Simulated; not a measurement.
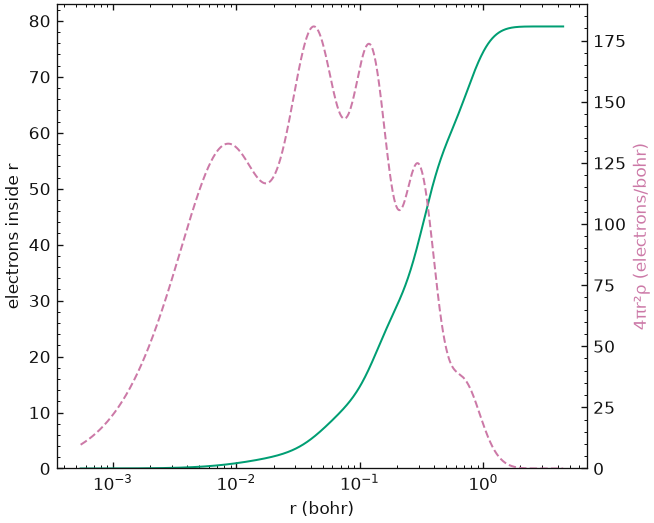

The U¹³⁺ ion in the configuration [Xe] 4f14 5d10 6s1 (high spin). Level of theory: scalar-relativistic Kohn-Sham, BLYP, spin-polarised, spherical densities, finite nucleus. Computed with the in-house radial solver.

The plot shows the number of electrons inside radius r (solid) and the radial density 4πr²ρ (dashed).

> Describe it and give its main numbers.

The count levels off at 79 electrons. Half of them lie within 0.290 bohr, 90 % within 0.852 bohr and 99 % within 1.41 bohr. The radial density has minima at 0.0173, 0.0749 and 0.209 bohr, where the count stands at 1.8, 10.9 and 30.1; these part the shells that the density resolves.

Run time: the run behind this took 0.33 s of wall time on one thread (processor not recorded).
